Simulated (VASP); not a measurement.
# Gap, carriers and strain in PbC, part 3 of 3

Aim: the gap of PbC, the masses at its band edges and their response to strain. The cell is generated by rule, not measured, and may not be a known phase.

VASP 6.6.1, plane waves and PAW; the level of theory is named at each step.

Still holding for the runs below: The k-mesh is coarse for a metal.

So far. Step 3 (Bands on a dense mesh): Of the bands kept, 1 crosses the Fermi level on this path.

The structure was built from a prototype and need not be the compound's stable phase.

## Step 6: Bands with HSE06

This step: HSE06; plane waves and PAW (Pb_d, C); invented cell (VASP 6.6.1).

A quarter of screened exact exchange corrects much of the semilocal gap error; its cost forces a coarser mesh.

File INCAR:

```
SYSTEM = PbC
PREC = Accurate
ENCUT = 520
EDIFF = 1E-06
NELM = 100
ISMEAR = 0
SIGMA = 0.02
LREAL = .FALSE.
ALGO = Normal
LHFCALC = .TRUE.
AEXX = 0.25
GGA = PE
HFSCREEN = 0.2
LASPH = .TRUE.
NBANDS = 15
PRECFOCK = Fast
LORBIT = 11
LWAVE = .FALSE.
LCHARG = .FALSE.
KPAR = 4
ISIF = 2
```

File POSCAR:

```
PbC
1.0
    0.0000000000      2.5980800000      2.5980800000
    2.5980800000      0.0000000000      2.5980800000
    2.5980800000      2.5980800000      0.0000000000
Pb C
1 1
Direct
    0.0000000000      0.0000000000      0.0000000000
    0.2500000000      0.2500000000      0.2500000000
```

File KPOINTS:

```
Automatic mesh
0
Gamma
6 6 6
0 0 0
```

File KPOINTS_OPT:

```
Line mode
8
Line-mode
Reciprocal
  0.00000000   0.00000000   0.00000000 GAMMA
  0.50000000   0.00000000   0.50000000 X

  0.50000000   0.00000000   0.50000000 X
  0.50000000   0.25000000   0.75000000 W

  0.50000000   0.25000000   0.75000000 W
  0.37500000   0.37500000   0.75000000 K

  0.37500000   0.37500000   0.75000000 K
  0.00000000   0.00000000   0.00000000 GAMMA

  0.00000000   0.00000000   0.00000000 GAMMA
  0.50000000   0.50000000   0.50000000 L

  0.50000000   0.50000000   0.50000000 L
  0.62500000   0.25000000   0.62500000 U

  0.62500000   0.25000000   0.62500000 U
  0.50000000   0.25000000   0.75000000 W

  0.50000000   0.25000000   0.75000000 W
  0.50000000   0.50000000   0.50000000 L

  0.50000000   0.50000000   0.50000000 L
  0.37500000   0.37500000   0.75000000 K

  0.62500000   0.25000000   0.62500000 U
  0.50000000   0.00000000   0.50000000 X
```

PAW data sets: Pb_d and C (LDA family, release 64).

The WAVECAR or CHGCAR of an earlier step is read.

Started as:

```console
$ mpirun -np 4 vasp_std
```

Log:

```text
[banner, memory and clock lines left out]
running    4 mpi-ranks, on    1 nodes
 distrk:  each k-point on    1 cores,    4 groups
 distr:  one band on    1 cores,    1 groups

 POSCAR found type information on POSCAR PbC
 POSCAR found :  2 types and       2 ions
 [... a notice as in an earlier step ...]

 LDA part: xc-table for (Slater+PW92), standard interpolation
 found WAVECAR, reading the header
 POSCAR, INCAR and KPOINTS ok, starting setup
 FFT: planning ... GRIDC
 FFT: planning ... GRID_SOFT
 FFT: planning ... GRID
 reading WAVECAR
 the WAVECAR file was read successfully
 initial charge from wavefunction
 entering main loop
       N       E                     dE             d eps       ncg     rms          rms(c)
DAV:   1    -0.116803900740E+02   -0.11680E+02   -0.43994E-01   585   0.938E+00    0.625E-01
DAV:   2    -0.116841125394E+02   -0.37225E-02   -0.23633E-02   543   0.140E+00    0.366E-01
DAV:   3    -0.116839185391E+02    0.19400E-03   -0.24869E-03   613   0.566E-01    0.204E-01
DAV:   4    -0.116837308111E+02    0.18773E-03   -0.23976E-04   564   0.147E-01    0.112E-01
DAV:   5    -0.116836749331E+02    0.55878E-04   -0.73499E-05   641   0.785E-02    0.636E-02
DAV:   6    -0.116836676826E+02    0.72504E-05   -0.20034E-05   616   0.425E-02    0.360E-02
DAV:   7    -0.116836651553E+02    0.25274E-05   -0.35534E-06   566   0.213E-02    0.205E-02
DAV:   8    -0.116836656980E+02   -0.54277E-06   -0.14775E-06   465   0.105E-02
   1 F= -.11683666E+02 E0= -.11683594E+02  d E =-.142830E-03
 Start KPOINTS_OPT (optional k-point list driver)
k-point batch [1-16\80]
       N       E                     dE             ncg
DAV:   1     0.106239902923E+04   -0.77913E+04      487
DAV:   2    -0.151692202485E+04   -0.25793E+04      529
DAV:   3    -0.168347571009E+04   -0.16655E+03      571
DAV:   4    -0.168853066807E+04   -0.50550E+01      627
DAV:   5    -0.168868415479E+04   -0.15349E+00      716
DAV:   6    -0.168869090040E+04   -0.67456E-02      740
DAV:   7    -0.168869105829E+04   -0.15789E-03      732
DAV:   8    -0.168869106305E+04   -0.47660E-05      557
DAV:   9    -0.168869106320E+04   -0.14540E-06      541
[...]
k-point batch [65-80\80]
       N       E                     dE             ncg
DAV:   1     0.977638627089E+03   -0.10573E+05      480
DAV:   2    -0.156820113356E+04   -0.25458E+04      543
DAV:   3    -0.173815483461E+04   -0.16995E+03      564
DAV:   4    -0.174284230975E+04   -0.46875E+01      649
DAV:   5    -0.174299918112E+04   -0.15687E+00      745
DAV:   6    -0.174300592612E+04   -0.67450E-02      776
DAV:   7    -0.174300604713E+04   -0.12100E-03      745
DAV:   8    -0.174300604822E+04   -0.10979E-05      577
DAV:   9    -0.174300604833E+04   -0.10303E-06      562
```

Run time: 12 min. Hardware: 4 MPI ranks of AMD EPYC 9R45, shared host; peak memory 1.2 GiB.

Parts of OUTCAR (step 6):

```text
   k-points           NKPTS =     16   k-points in BZ     NKDIM =    216   number of bands    NBANDS=     15

   NELECT =      18.0000    total number of electrons

  exchange ACFDT corr.  =         0.00000000  see jH, gK, PRB 81, 115126

 E-fermi :   7.3040

 k-point     1 :       0.0000    0.0000    0.0000
  band No.  band energies     occupation
    ...
      6      -8.6099      2.00000
      7       6.8207      2.00000
      8       7.2978      1.34183
      9       7.2979      1.33241
     10       7.2981      1.32576
     11      13.8466      0.00000
     12      13.8466      0.00000
     13      13.8466      0.00000
     14      17.9167      0.00000
     15      21.0622      0.00000

  Total        0.8031642      0.8031642      0.8031642      0.0000000      0.0000000     -0.0000000
  in kB       36.6882802     36.6882802     36.6882802      0.0000000      0.0000000     -0.0000000
  external PRESSURE =      36.6882802 kB  Pullay stress =       0.0000000 kB

 POSITION                                       TOTAL-FORCE (eV/Angst)
 -----------------------------------------------------------------------------------
      0.00000      0.00000      0.00000        -0.000000      0.000000      0.000000
      1.29904      1.29904      1.29904         0.000000     -0.000000     -0.000000
 -----------------------------------------------------------------------------------
    total drift:                               -0.000157      0.000208     -0.000033

  FREE ENERGIE OF THE ION-ELECTRON SYSTEM (eV)
  ---------------------------------------------------
  free  energy   TOTEN  =       -11.6836656980 eV

  energy  without entropy=      -11.6835228684  energy(sigma->0) =      -11.68359428

[... 7 parts as in an earlier step ...]

[... 9 further parts left out ...]
```

This step gave:

```yaml
scf_cycles: 8
free_energy_toten: -11.68 eV
energy_at_zero_smearing: -11.68 eV
fermi_energy: 7.304 eV
pressure: 3.669 GPa
```

Electronic bands along the path, in eV, zero at the Fermi level; # counts the bands kept:

| point | #1 | #2 | #3 | #4 | #5 | #6 | #7 |
| --- | --- | --- | --- | --- | --- | --- | --- |
| Γ | -0.48 | -0.01 | -0.01 | -0.01 | 6.54 | 6.54 | 6.54 |
| X | -9.39 | -3.51 | -3.51 | 2.07 | 3.25 | 9.43 | 11.23 |
| W | -9.30 | -4.56 | -4.19 | 4.96 | 5.10 | 7.27 | 8.85 |
| K | -9.14 | -4.95 | -2.91 | 3.05 | 5.06 | 9.00 | 9.83 |
| Γ | -0.48 | -0.01 | -0.01 | -0.01 | 6.54 | 6.54 | 6.54 |
| L | -8.95 | -1.47 | -1.47 | 1.40 | 7.15 | 7.40 | 7.40 |
| U | -9.14 | -4.95 | -2.91 | 3.05 | 5.06 | 9.00 | 9.83 |
| W | -9.30 | -4.56 | -4.19 | 4.96 | 5.10 | 7.27 | 8.85 |
| L | -8.95 | -1.47 | -1.47 | 1.40 | 7.15 | 7.40 | 7.40 |
| K | -9.14 | -4.95 | -2.91 | 3.05 | 5.06 | 9.00 | 9.83 |
| jump to U | -9.14 | -4.95 | -2.91 | 3.05 | 5.06 | 9.00 | 9.83 |
| X | -9.39 | -3.51 | -3.51 | 2.07 | 3.25 | 9.43 | 11.23 |

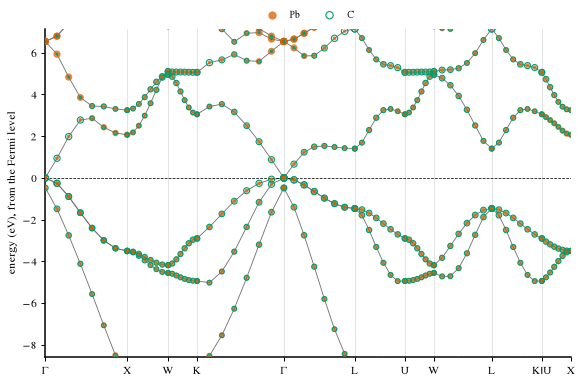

Electronic bands along the path; dots are coloured as in the legend, and their area grows with the weight.

Of the bands kept, 1 crosses the Fermi level on this path.

## Step 7: Results

```json
{
  "gap, LDA": "none",
  "gap with spin-orbit coupling": "none",
  "gap, HSE06 without spin-orbit coupling": "none"
}
```

At this level the bands overlap or touch. Masses were not obtained, since there is no gap at this level. The strain response was not obtained, since there is no gap at this level.

[Lines on the potential files, build, host, timing and source positions are cut from VASP's logs without a mark.]

[Logs are printed without paths, hosts, clocks, repeated set-up lines and the standing remarks that a program may print on its own settings, such as how far it seeks lower states.]

[Hosts, paths, dates, database ids (printed as entryN), source tags and the programs' standing remarks are cut or masked in the printed files.]

[In band tables of VASP the shares of atoms and orbitals are scaled to a sum of 1 inside the atoms' spheres.]
